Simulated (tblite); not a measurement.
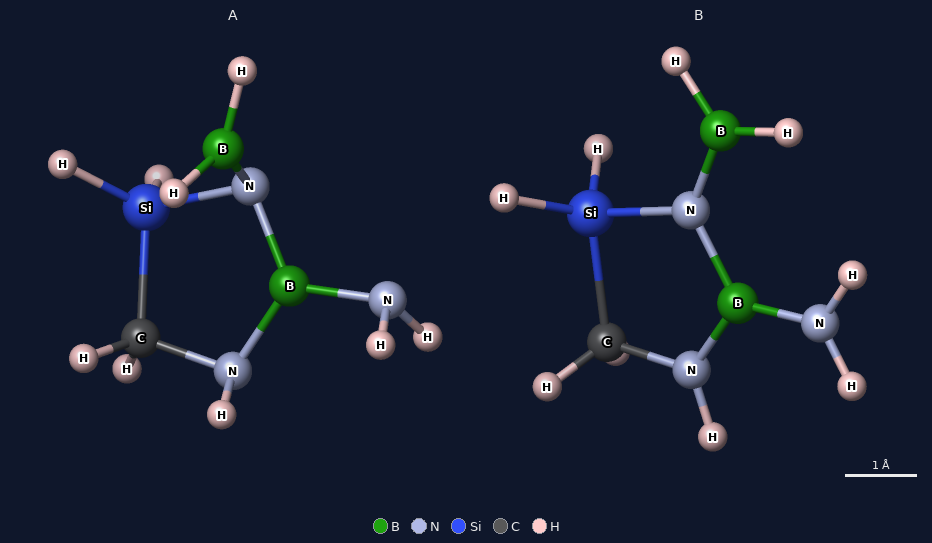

Two geometries of CH₉B₂N₃Si, drawn at one scale. One is the start of a relaxation, the other its converged end. Style: ball-and-stick. Shown at a tilt.

Computed with GFN2-xTB geometry optimisation, gas phase (tblite 0.8.0). 

> Which of the two is the end point?

Structure B is the relaxed one. The largest move after the best rigid fit is that of an H atom, 2.30 Å. Largest moves by element: H 2.30 Å, N 0.68 Å, B 0.57 Å, Si 0.46 Å, C 0.31 Å. Near-neighbour distances that change, for instance: B–N 1.526 → 1.401 Å, H–N 1.060 → 1.003 Å, C–Si 1.860 → 1.911 Å, B–N 1.528 → 1.479 Å. Bond angles that change, for instance: B–N–H 106.7° → 125.1°, B–N–B 108.8° → 126.1°, B–N–H 107.0° → 123.8°. Over 126 geometry steps the energy falls by 62.4 kcal/mol.

The GFN2-xTB geometry optimisation behind this (16 atoms in its input) took 1.4 s on one thread of Arm Neoverse N1, with a peak memory of 0.18 GiB. The host was shared with other jobs.
